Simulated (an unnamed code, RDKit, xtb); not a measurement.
# C4H9FO2: which of the isomers drawn lies lowest?, part 2 of 2

A sample of isomers of C4H9FO2 is drawn. Aim: find which of them has the lowest free energy at 298.15 K, then its properties. The sample is small against all isomers, and the most stable one of this formula need not be in it.

xtb, the unnamed code and PySCF; isolated molecules.

## 9. Energies at the top level

Single points at CCSD(T)/def2-SVP + MP2/def2-TZVPP - MP2/def2-SVP on the refined geometries decide the order.

c904a, CCSD(T)/def2-SVP:

Contents of input.yaml:

```yaml
crystal:
  periodic: [false, false, false]
  atoms:
    - symbol: C
      position_ang: [-0.767941, 0.501051, 1.982043]
    - symbol: C
      position_ang: [-1.749989, 0.236105, -0.169772]
    - symbol: C
      position_ang: [-3.201121, 0.337079, 0.234665]
    - symbol: C
      position_ang: [-0.354793, -0.796613, -1.756790]
    - symbol: F
      position_ang: [-1.309926, 1.515687, -0.499054]
    - symbol: O
      position_ang: [-0.906057, -0.250546, 0.804818]
    - symbol: O
      position_ang: [-1.657125, -0.564302, -1.262737]
    - symbol: H
      position_ang: [-0.521866, 1.552292, 1.763586]
    - symbol: H
      position_ang: [-1.678111, 0.466503, 2.606693]
    - symbol: H
      position_ang: [0.057169, 0.052539, 2.550714]
    - symbol: H
      position_ang: [-3.562015, -0.651299, 0.546853]
    - symbol: H
      position_ang: [-3.786225, 0.679535, -0.627636]
    - symbol: H
      position_ang: [-3.328412, 1.054180, 1.055396]
    - symbol: H
      position_ang: [-0.475195, -1.344069, -2.700018]
    - symbol: H
      position_ang: [0.169661, 0.151646, -1.953057]
    - symbol: H
      position_ang: [0.239775, -1.399265, -1.053923]
basis:
  gaussian: {orbitals: def2-SVP}
correlation: {method: ccsd_t, frozen_orbitals: {O: 1, F: 1, C: 1, H: 0}}
```

Started as:

```
$ dft run input.yaml --threads 4 --pin off --max-ram 7830MiB --events-out events.jsonl --progress --plain --runs-dir runs
```

What it wrote, shortened:

```text
Warning: RAYON_NUM_THREADS=4 ignored (pool sized by the plan → 4); use --threads N
Functional definition: HF
  name "HF"
[...]
1439 factors; integrals over basis functions are off by at most 1.4e-3 eV
[...]
mean field -11035.89634389 eV, -405.5617102386 hartree, gradient 2.4e-6 eV, S^2 0.000000; 0 other end points of the search recorded, 0 dependent functions left out
7 core orbitals not correlated: weight in the atoms' cores, before any rotation towards them, 1.000 or more for the frozen orbitals, at most 0.000 for the correlated occupied ones
reference -11035.89634389 eV, -405.5617102386 hartree; 22, 22 occupied and 114, 114 virtual orbitals, 1439 factors
second order -30.27369941 eV of doubles, -0.00000000 eV of singles
cycle   1  -31.08253376 eV  change   -8.1e-1 eV  update   1.1e-1
[...]
cycle   9  -31.98374915 eV  change   -8.7e-6 eV  update   1.4e-5
perturbative correction -0.82568044 eV, -0.0303431967 hartree
Total energy: -11068.70577348 eV, -406.7674345371 hartree
```

It took 38 s on 4 threads of Arm Neoverse V1, shared host; peak memory 1.3 GiB.

## 10. c904a at MP2/def2-TZVPP

Contents of input.yaml:

```yaml
crystal:
  periodic: [false, false, false]
  atoms:
    - {symbol: C, position_ang: [-0.767941, 0.501051, 1.982043]}
    - {symbol: C, position_ang: [-1.749989, 0.236105, -0.169772]}
    - {symbol: C, position_ang: [-3.201121, 0.337079, 0.234665]}
    - {symbol: C, position_ang: [-0.354793, -0.796613, -1.756790]}
    - {symbol: F, position_ang: [-1.309926, 1.515687, -0.499054]}
    - {symbol: O, position_ang: [-0.906057, -0.250546, 0.804818]}
    - {symbol: O, position_ang: [-1.657125, -0.564302, -1.262737]}
    - {symbol: H, position_ang: [-0.521866, 1.552292, 1.763586]}
    - {symbol: H, position_ang: [-1.678111, 0.466503, 2.606693]}
    - {symbol: H, position_ang: [0.057169, 0.052539, 2.550714]}
    - {symbol: H, position_ang: [-3.562015, -0.651299, 0.546853]}
    - {symbol: H, position_ang: [-3.786225, 0.679535, -0.627636]}
    - {symbol: H, position_ang: [-3.328412, 1.054180, 1.055396]}
    - {symbol: H, position_ang: [-0.475195, -1.344069, -2.700018]}
    - {symbol: H, position_ang: [0.169661, 0.151646, -1.953057]}
    - {symbol: H, position_ang: [0.239775, -1.399265, -1.053923]}
basis:
  gaussian:
    orbitals: def2-TZVPP
correlation:
  method: mp2
  frozen_orbitals: {O: 1, F: 1, C: 1, H: 0}
```

Started as:

```
$ dft run input.yaml --threads 4 --pin off --max-ram 7830MiB --events-out events.jsonl --progress --plain --runs-dir runs
```

What it wrote:

```text
Warning: RAYON_NUM_THREADS=4 ignored (pool sized by the plan → 4); use --threads N
[... 2 set-up lines as earlier in the session ...]
  exchange = exact_x
  correlation = 0
2081 factors; integrals over basis functions are off by at most 1.0e-3 eV
mean field evaluation 1: about -11043.8381 eV, gradient 4.6e1 eV
mean field evaluation 2: about -11044.2433 eV, gradient 4.6e1 eV
mean field evaluation 4: about -11048.8274 eV, gradient 5.0e0 eV
mean field evaluation 8: about -11048.9008 eV, gradient 2.6e-1 eV
mean field -11048.90107818 eV, -406.0396254088 hartree, gradient 6.0e-6 eV, S^2 0.000000; 0 other end points of the search recorded, 0 dependent functions left out
7 core orbitals not correlated: weight in the atoms' cores, before any rotation towards them, 1.000 or more for the frozen orbitals, at most 0.000 for the correlated occupied ones
reference -11048.90107818 eV, -406.0396254088 hartree; 22, 22 occupied and 314, 314 virtual orbitals, 2081 factors
second order -38.34694277 eV of doubles, -0.00000000 eV of singles
Total energy: -11087.24802094 eV, -407.4488495631 hartree
```

Run time: 8.4 s. Hardware: 4 threads of Arm Neoverse V1, shared host; peak memory 1.2 GiB.

## 11. c375a at CCSD(T)/def2-SVP

Contents of input.yaml:

```yaml
crystal:
  periodic: [false, false, false]
  atoms:
    - symbol: C
      position_ang: [1.208266, 0.388431, -2.404757]
    - symbol: C
      position_ang: [1.628681, -0.179375, -1.078893]
    - symbol: C
      position_ang: [0.791998, -0.728612, 1.052857]
    - symbol: C
      position_ang: [-0.524176, -0.679312, 1.791556]
    - symbol: F
      position_ang: [2.226373, -1.406958, -1.277181]
    - symbol: O
      position_ang: [0.524893, -0.330466, -0.278387]
    - symbol: O
      position_ang: [-1.086849, 0.598380, 1.747740]
    - symbol: H
      position_ang: [0.768598, 1.385970, -2.269355]
    - symbol: H
      position_ang: [0.458186, -0.274581, -2.858334]
    - symbol: H
      position_ang: [2.074377, 0.464867, -3.075172]
    - symbol: H
      position_ang: [2.391791, 0.447815, -0.573029]
    - symbol: H
      position_ang: [1.512872, -0.024706, 1.512137]
    - symbol: H
      position_ang: [1.228530, -1.741786, 1.075994]
    - symbol: H
      position_ang: [-1.200554, -1.446513, 1.362773]
    - symbol: H
      position_ang: [-0.358597, -0.943305, 2.847792]
    - symbol: H
      position_ang: [-1.091166, 0.851927, 0.816354]
basis:
  gaussian:
    orbitals: def2-SVP
correlation:
  method: ccsd_t
  frozen_orbitals: {O: 1, F: 1, C: 1, H: 0}
```

Started as:

```
$ dft run input.yaml --threads 4 --pin off --max-ram 7830MiB --events-out events.jsonl --progress --plain --runs-dir runs
```

What it wrote, shortened:

```text
Warning: RAYON_NUM_THREADS=4 ignored (pool sized by the plan → 4); use --threads N
[... 2 set-up lines as earlier in the session ...]
[...]
1439 factors; integrals over basis functions are off by at most 1.5e-3 eV
[...]
mean field -11035.80794194 eV, -405.5584615269 hartree, gradient 2.0e-6 eV, S^2 0.000000; 0 other end points of the search recorded, 0 dependent functions left out
7 core orbitals not correlated: weight in the atoms' cores, before any rotation towards them, 1.000 or more for the frozen orbitals, at most 0.000 for the correlated occupied ones
reference -11035.80794194 eV, -405.5584615269 hartree; 22, 22 occupied and 114, 114 virtual orbitals, 1439 factors
second order -30.29024696 eV of doubles, -0.00000000 eV of singles
cycle   1  -31.12577133 eV  change   -8.4e-1 eV  update   1.1e-1
[...]
cycle   9  -31.99780436 eV  change   -5.8e-6 eV  update   1.5e-5
perturbative correction -0.80615133 eV, -0.0296255150 hartree
Total energy: -11068.61189763 eV, -406.7639846633 hartree
```

Run time: 37 s. Hardware: 4 threads of Arm Neoverse V1, shared host; peak memory 1.3 GiB.

## 12. Putting it together

Energies in kcal/mol from c375a; G adds the thermal terms to the CCSD(T)/def2-SVP + MP2/def2-TZVPP - MP2/def2-SVP energy. The columns left of the relaxed level are at the tight-binding geometries.

| label | SMILES | spin | GFN2-xTB | HF/STO-3G | r2SCAN-D4/def2-SVP | PBE0-D3(BJ)/def2-SVP | HF/def2-SVP | MP2/def2-SVP | CCSD(T)/def2-SVP + MP2/def2-TZVPP - MP2/def2-SVP | G | share at equilibrium | T1 |
| --- | --- | --- | --- | --- | --- | --- | --- | --- | --- | --- | --- | --- |
| c375a | C[C@H](F)OCCO | singlet | 0.0 | 0.0 | 0.0 | 0.0 | 0.0 | 0.0 | 0.0 | 0.0 | 65.0 % | 0.010 |
| c904a | COC(C)(F)OC | singlet | -8.4 | -9.1 | -3.4 | -1.9 | -2.0 | -1.7 | 1.0 | 0.6 | 24.6 % | 0.010 |
| c547a | CCO[C@H](F)CO | singlet | 0.7 | 0.9 | 0.8 | 0.7 | 0.6 | 0.7 | 1.1 | 1.1 | 10.3 % | 0.010 |
| c049b | C[C@H](O)COCF | singlet | 0.6 | 4.2 | 1.9 | 1.3 | 4.7 | 1.5 | 2.7 | 3.7 | 0.1 % | 0.010 |
| c258c | CCO[C@H](F)OC | singlet | -1.9 | -5.8 | 2.1 | 2.8 | 2.6 | 3.9 | 5.7 | 5.6 | < 0.1 % | 0.010 |

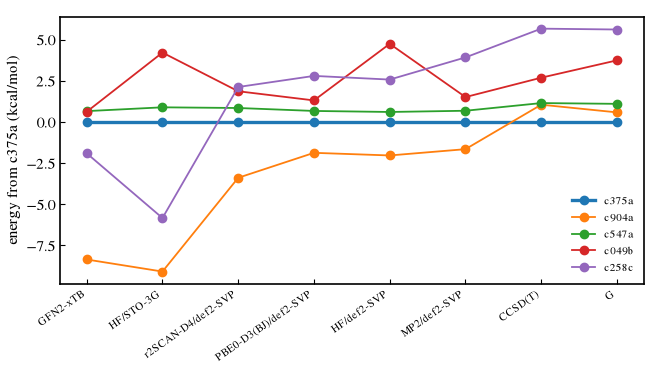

The finalists at each level, measured from c375a.

Lowest found: c375a, `C[C@H](F)OCCO`, a singlet. Bond lengths: C1–C2 1.502 Å, C3–C4 1.510 Å, C2–F5 1.380 Å, C2–O6 1.372 Å, C3–O6 1.415 Å, C4–O7 1.397 Å, C1–H8 1.099 Å, C1–H9 1.099 Å, C1–H10 1.098 Å, C2–H11 1.110 Å, C3–H12 1.107 Å, C3–H13 1.103 Å, C4–H14 1.109 Å, C4–H15 1.101 Å, O7–H16 0.965 Å. Some angles: C1–C2–F5 109.3°, C1–C2–O6 109.4°, F5–C2–O6 109.5°, C3–C4–O7 111.4°, C4–C3–O6 106.6°, C2–O6–C3 115.3°, C1–C2–H11 112.4°, F5–C2–H11 105.7°, O6–C2–H11 110.5°, C2–C1–H8 110.3°.

```xyz
16

C     1.2083    0.3884   -2.4048
C     1.6287   -0.1794   -1.0789
C     0.7920   -0.7286    1.0529
C    -0.5242   -0.6793    1.7916
F     2.2264   -1.4070   -1.2772
O     0.5249   -0.3305   -0.2784
O    -1.0868    0.5984    1.7477
H     0.7686    1.3860   -2.2694
H     0.4582   -0.2746   -2.8583
H     2.0744    0.4649   -3.0752
H     2.3918    0.4478   -0.5730
H     1.5129   -0.0247    1.5121
H     1.2285   -1.7418    1.0760
H    -1.2006   -1.4465    1.3628
H    -0.3586   -0.9433    2.8478
H    -1.0912    0.8519    0.8164
```

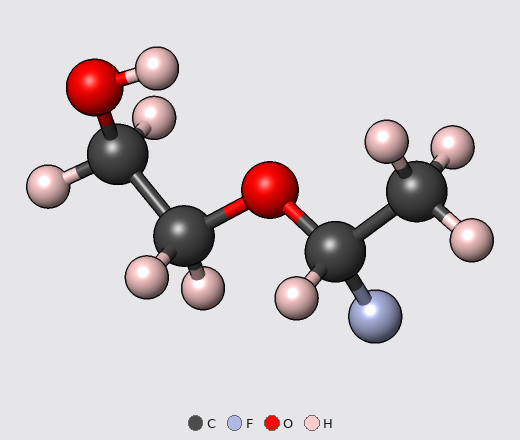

The lowest structure found, seen from a chosen angle (carbon dark grey, fluorine light blue, oxygen red, hydrogen pink).

## 13. Outcome

This closing draws on all 2 parts.

| quantity | value |
| --- | --- |
| lowest structure found | C[C@H](F)OCCO, singlet |
| next finalist | COC(C)(F)OC, singlet, 0.6 kcal/mol higher in G |
| share at equilibrium, among the finalists | 65.0 % |
| funnel | 53 starts, 53 minima at GFN2-xTB, 18 screening runs, 6 relaxed, 5 ranked |

`C[C@H](F)OCCO` comes out lowest. Its margin of 0.6 kcal/mol is inside the likely error of CCSD(T)/def2-SVP + MP2/def2-TZVPP - MP2/def2-SVP with harmonic terms (about 1.5 kcal/mol), so the order of the first two is not settled. GFN2-xTB, r2SCAN-D4/def2-SVP, PBE0-D3(BJ)/def2-SVP, HF/def2-SVP and MP2/def2-SVP favour the singlet COC(C)(F)OC; HF/STO-3G favours the singlet COC(C)(F)OC (c904b, not a finalist). 37 minima inside the window were never screened. Lowest found is not proven lowest: the search is finite, and each finalist counts with one conformer. Only 14 drawn patterns were tried, so whole families of isomers are missing, and the result ranks this sample alone.
